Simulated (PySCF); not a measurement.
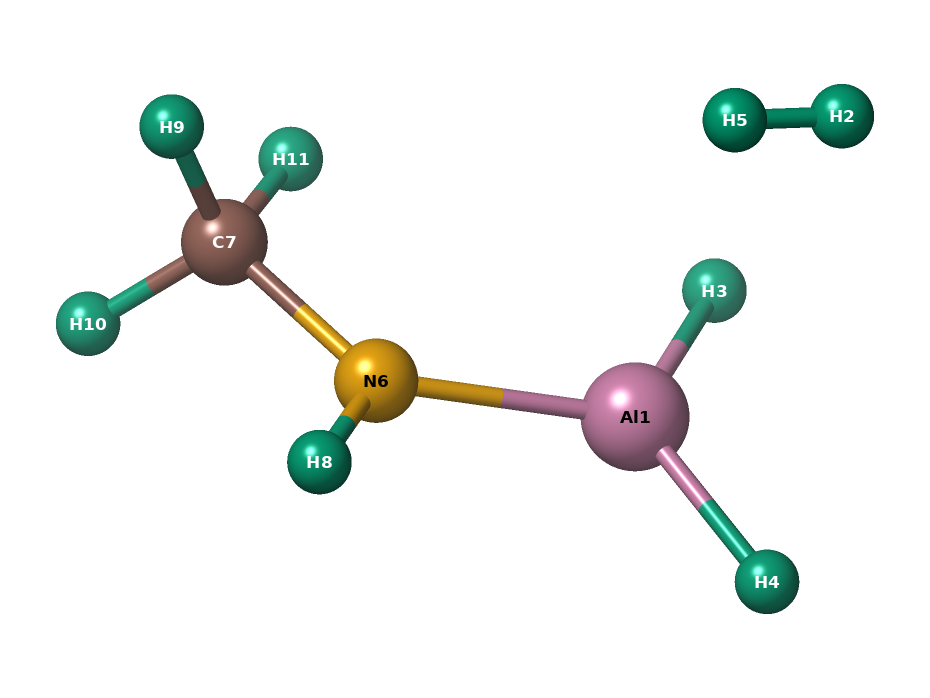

The computed structure is the end point of a PBE0-D4/def2-TZVP optimisation. No frequency run is at hand to confirm it as a minimum.

Estimate the angles H3–Al1–N6, H4–Al1–N6, Al1–N6–C7, Al1–N6–H8, C7–N6–H8, N6–C7–H9, N6–C7–H10, N6–C7–H11.

```tsv
angle	degrees
H3–Al1–N6	117.7
H4–Al1–N6	117.5
Al1–N6–C7	128.3
Al1–N6–H8	119.6
C7–N6–H8	112.0
N6–C7–H9	112.5
N6–C7–H10	112.4
N6–C7–H11	109.8
```

Cost: a run of the PBE0-D4/def2-TZVP calculation behind this (11 atoms in its input) took 3.8 min on 4 threads of Arm Neoverse V1. The host was shared with other jobs.
